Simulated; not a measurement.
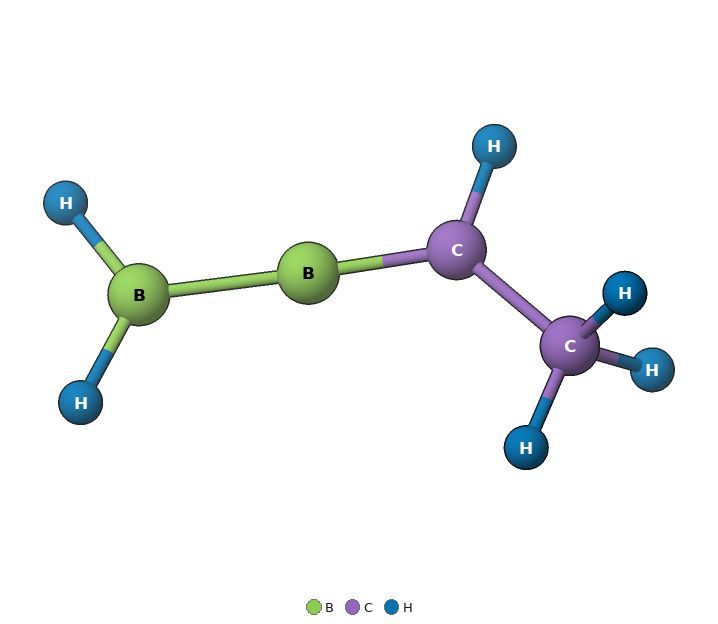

The geometry was computed by an optimisation with PBE0-D4/def2-TZVP. No frequency run is at hand to confirm it as a minimum. Method: RKS PBE0-D4/def2-TZVP.

Predict the main results.

The species is C2H6B2.
- dipole moment: 1.39 D
- dispersion correction: −12.1 kJ/mol

The PBE0-D4/def2-TZVP run behind this (10 atoms in its input) took 20 s on 2 threads of Arm Neoverse V2. The host was shared, so the time is rough. The program was a development build.
